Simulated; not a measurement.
## Run report: CH3BF3Ge (charge +1), frequency calculation

The run: frequency calculation of CH3BF3Ge, charge +1, SMILES [CH3][Ge+]([F])[B](F)F. Method and program: BCCD/STO-6G, RHF, sfX2C.

The geometry was optimised with BCCD/STO-6G. Figures and captions count atoms from 1; the log counts them from 0 in places.

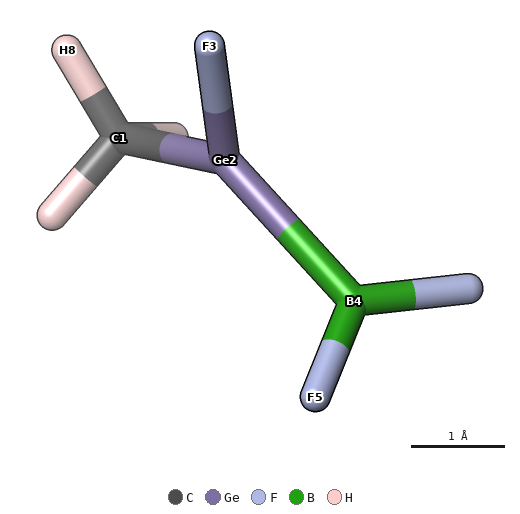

Fig. 1: The structure as given in the input (stick view, seen at a tilt; atoms are numbered from 1 in the order of the input). Sticks mark near contacts.

### Summary

- outcome: converged
- total energy: −2444.399300 hartree
- SCF energy: −2444.166045 hartree
- MP2 energy: −2444.365354 hartree
- correlation energy: −0.233254 hartree
- basis functions: 46
- largest force: 0.009 eV/Å
- T1 diagnostic: 0.017
- SCF solution under orbital rotations: stable
- zero-point energy: 0.053268 hartree
- wavenumbers, lowest and highest: 21 and 3448 cm⁻¹
- hardware: 1 thread of Intel Xeon (Granite Rapids), 128 GiB of memory available, shared host
- wall time: 1.9 min
- peak memory: 0.15 GiB

Notes on the run: basis not made for relativity.

### Input file
```yaml
crystal:
  periodic: [false, false, false]
  atoms:
    - {symbol: C, position_ang: [-1.602688, -0.169515, 0.127007]}
    - {symbol: Ge, position_ang: [0.121130, 0.472687, -0.303445]}
    - {symbol: F, position_ang: [0.030555, 1.854962, -1.179003]}
    - {symbol: B, position_ang: [2.061864, -0.261827, 0.139492]}
    - {symbol: F, position_ang: [2.634667, 0.119934, 1.238279]}
    - {symbol: F, position_ang: [2.621282, -1.081589, -0.694923]}
    - {symbol: H, position_ang: [-1.731668, -1.206273, -0.238306]}
    - {symbol: H, position_ang: [-2.394364, 0.462186, -0.314410]}
    - {symbol: H, position_ang: [-1.740779, -0.190575, 1.225300]}
basis:
  gaussian:
    orbitals: STO-6G.json
    fitting: {mean_field: def2-universal-jkfit}
total_charge: 1
magnetization:
  spin_polarized: false
  initial_magnetization: 0
hamiltonian:
  pseudopotentials: {relativity: scalar}
correlation:
  method: bccd
phonons:
  temperatures: {t_min: 200, t_max: 1000, t_step: 200}
```

Launched with:
```bash
dft run molecule.yaml --threads 1 --pin off --max-ram 2610MiB --events-out events.jsonl --progress --plain --runs-dir runs
```

### Log
```
Functional definition: HF
  name "HF"
  exchange = exact_x
  correlation = 0
701 factors; integrals over basis functions are off by at most 3.3e-3 eV
mean field evaluation 1: about -66503.1432 eV, gradient 3.7e1 eV
mean field evaluation 2: about -66508.4339 eV, gradient 1.5e1 eV
mean field evaluation 4: about -66509.1426 eV, gradient 5.6e-1 eV
mean field evaluation 8: about -66503.1418 eV, gradient 3.7e1 eV
mean field -66509.14630801 eV, -2444.1660453009 hartree, gradient 7.2e-7 eV, S^2 0.000000; 0 other end points of the search recorded, 0 dependent functions left out
14 core orbitals not correlated: weight in the atoms' cores, before any rotation towards them, 1.000 or more for the frozen orbitals, at most 0.000 for the correlated occupied ones
reference -66509.14630801 eV, -2444.1660453009 hartree; 22, 22 occupied and 10, 10 virtual orbitals, 701 factors
second order -5.42347014 eV of doubles, -0.00000000 eV of singles
cycle   1  -5.75340430 eV  change   -3.3e-1 eV  update   1.4e-1
cycle   2  -6.26483408 eV  change   -5.1e-1 eV  update   4.9e-2
cycle   3  -6.35325188 eV  change   -8.8e-2 eV  update   2.9e-2
cycle   4  -6.35463274 eV  change   -1.4e-3 eV  update   8.4e-3
cycle   5  -6.35090700 eV  change    3.7e-3 eV  update   4.6e-3
cycle   6  -6.34908275 eV  change    1.8e-3 eV  update   1.8e-3
cycle   7  -6.34709844 eV  change    2.0e-3 eV  update   6.7e-4
cycle   8  -6.34678390 eV  change    3.1e-4 eV  update   2.4e-4
cycle   9  -6.34706939 eV  change   -2.9e-4 eV  update   8.2e-5
cycle  10  -6.34717357 eV  change   -1.0e-4 eV  update   3.0e-5
cycle  11  -6.34716606 eV  change    7.5e-6 eV  update   1.2e-5
cycle  12  -6.34717812 eV  change   -1.2e-5 eV  update   5.6e-6
the calculation of the forces begins
these checks for a lower state are left out or cut short: starts, cluster_reference, orbital_swaps, neighbouring_geometries, increment
701 factors; integrals over basis functions are off by at most 3.4e-3 eV
mean field evaluation 16: about -66509.1445 eV, gradient 2.4e-6 eV
mean field -66509.14449456 eV, -2444.1659786578 hartree, gradient 2.4e-6 eV, S^2 0.000000; 0 other end points of the search recorded, 0 dependent functions left out
[... from here on the field's lines of each further geometry are left out, up to the last ...]
14 core orbitals not correlated: weight in the atoms' cores, before any rotation towards them, 1.000 or more for the frozen orbitals, at most 0.000 for the correlated occupied ones
reference -66509.14345088 eV, -2444.1659403034 hartree; 22, 22 occupied and 10, 10 virtual orbitals, 701 factors
second order -5.42545786 eV of doubles, -0.00000000 eV of singles
cycle   1  -5.75579733 eV  change   -3.3e-1 eV  update   1.4e-1
cycle   2  -6.26739507 eV  change   -5.1e-1 eV  update   4.9e-2
cycle   3  -6.35595351 eV  change   -8.9e-2 eV  update   2.9e-2
cycle   4  -6.35736698 eV  change   -1.4e-3 eV  update   8.4e-3
cycle   5  -6.35365244 eV  change    3.7e-3 eV  update   4.6e-3
cycle   6  -6.35182415 eV  change    1.8e-3 eV  update   1.8e-3
cycle   7  -6.34983752 eV  change    2.0e-3 eV  update   6.7e-4
cycle   8  -6.34952238 eV  change    3.2e-4 eV  update   2.4e-4
cycle   9  -6.34980862 eV  change   -2.9e-4 eV  update   8.2e-5
cycle  10  -6.34991213 eV  change   -1.0e-4 eV  update   3.0e-5
cycle  11  -6.34990468 eV  change    7.4e-6 eV  update   1.2e-5
cycle  12  -6.34991703 eV  change   -1.2e-5 eV  update   5.6e-6
the calculation of the forces begins
these checks for a lower state are left out or cut short: starts, cluster_reference, orbital_swaps, neighbouring_geometries, increment
701 factors; integrals over basis functions are off by at most 3.3e-3 eV
mean field -66509.14891379 eV, -2444.1661410614 hartree, gradient 5.7e-6 eV, S^2 0.000000; 0 other end points of the search recorded, 0 dependent functions left out
14 core orbitals not correlated: weight in the atoms' cores, before any rotation towards them, 1.000 or more for the frozen orbitals, at most 0.000 for the correlated occupied ones
reference -66509.14891379 eV, -2444.1661410614 hartree; 22, 22 occupied and 10, 10 virtual orbitals, 701 factors
second order -5.42148871 eV of doubles, -0.00000000 eV of singles
cycle   1  -5.75102021 eV  change   -3.3e-1 eV  update   1.4e-1
cycle   2  -6.26228358 eV  change   -5.1e-1 eV  update   4.9e-2
cycle   3  -6.35056028 eV  change   -8.8e-2 eV  update   2.9e-2
cycle   4  -6.35191035 eV  change   -1.4e-3 eV  update   8.4e-3
cycle   5  -6.34817632 eV  change    3.7e-3 eV  update   4.6e-3
cycle   6  -6.34635325 eV  change    1.8e-3 eV  update   1.8e-3
cycle   7  -6.34437118 eV  change    2.0e-3 eV  update   6.7e-4
cycle   8  -6.34405790 eV  change    3.1e-4 eV  update   2.4e-4
cycle   9  -6.34434368 eV  change   -2.9e-4 eV  update   8.2e-5
cycle  10  -6.34444823 eV  change   -1.0e-4 eV  update   3.0e-5
cycle  11  -6.34444057 eV  change    7.7e-6 eV  update   1.2e-5
cycle  12  -6.34445291 eV  change   -1.2e-5 eV  update   5.6e-6
the calculation of the forces begins
Total energy: -66515.49348613 eV, -2444.3992997946 hartree
Relativity: scalar
Atom 0 at    -1.602688    -0.169515     0.127007 Å, force     0.002501    -0.001211    -0.000744 eV/Å
Atom 1 at     0.121130     0.472687    -0.303445 Å, force     0.001407    -0.003223     0.002153 eV/Å
Atom 2 at     0.030555     1.854962    -1.179003 Å, force    -0.001459     0.001867    -0.001526 eV/Å
Atom 3 at     2.061864    -0.261827     0.139492 Å, force    -0.003036    -0.000855     0.000223 eV/Å
Atom 4 at     2.634667     0.119934     1.238279 Å, force     0.001786    -0.004200    -0.007304 eV/Å
Atom 5 at     2.621282    -1.081589    -0.694923 Å, force     0.001237     0.004909     0.007592 eV/Å
Atom 6 at    -1.731668    -1.206273    -0.238306 Å, force    -0.000337     0.002068    -0.000296 eV/Å
Atom 7 at    -2.394364     0.462186    -0.314410 Å, force    -0.002184     0.000550    -0.000310 eV/Å
Atom 8 at    -1.740779    -0.190575     1.225300 Å, force     0.000086     0.000094     0.000212 eV/Å
Dipole moment:    -0.313246    -0.055954     0.040473 e Å
Vibrations: 20.77 48.83 112.74 122.43 221.37 291.92 311.22 559.50 584.89 613.21 730.84 893.55 970.21 1287.98 1495.20 1636.20 1640.68 1694.39 3277.34 3420.54 3448.22 cm⁻¹, zero-point energy 1.449503 eV
```

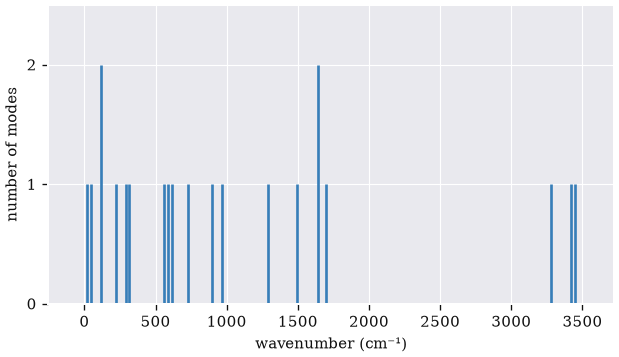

Fig. 2: Harmonic vibrational wavenumbers from the force constants; neighbouring modes closer than 16 cm⁻¹ are counted in one stick. 21 modes from 21 to 3448 cm⁻¹, none imaginary.
